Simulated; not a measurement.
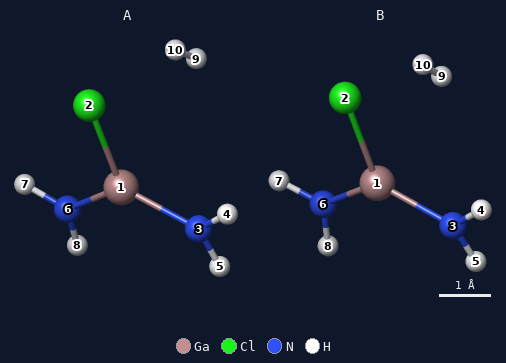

Two geometries of GaN2H6Cl, drawn at one scale. One is the start of a relaxation, the other its converged end. The picture is a ball-and-stick view, seen at a tilt.

All numbers below come from an electronic-structure code, RKS BHLYP-D4/def2-SVP. Set-up: no spin polarisation; force threshold 0.03 eV/Å; at most 50 steps.

### Which of the two is the end point?

Structure A is the relaxed one. The run was meant to prepare an end point of a later path (reaction) calculation, from a guessed geometry; whether the relaxed structure still is that end point isn't judged here. The largest move after the best rigid fit is that of H9, 0.43 Å. Largest moves by element: H 0.43 Å, Cl 0.17 Å, N 0.14 Å, Ga 0.13 Å. Near-neighbour distances that change, for instance: Ga1–Cl2 2.215 → 2.155 Å, H9–H10 0.715 → 0.754 Å, Ga1–N3 1.789 → 1.796 Å. Over 9 geometry steps the energy falls by 2.33 kcal/mol. The largest force component goes from 1.3 to 0.019 eV/Å. Cost: 35 s on 2 threads of Arm Neoverse V1 (shared host), peak memory 0.26 GiB.

Limits of the set-up: the start holds two separate molecules, 2.6 Å apart at their closest, whose relative position is a soft coordinate.
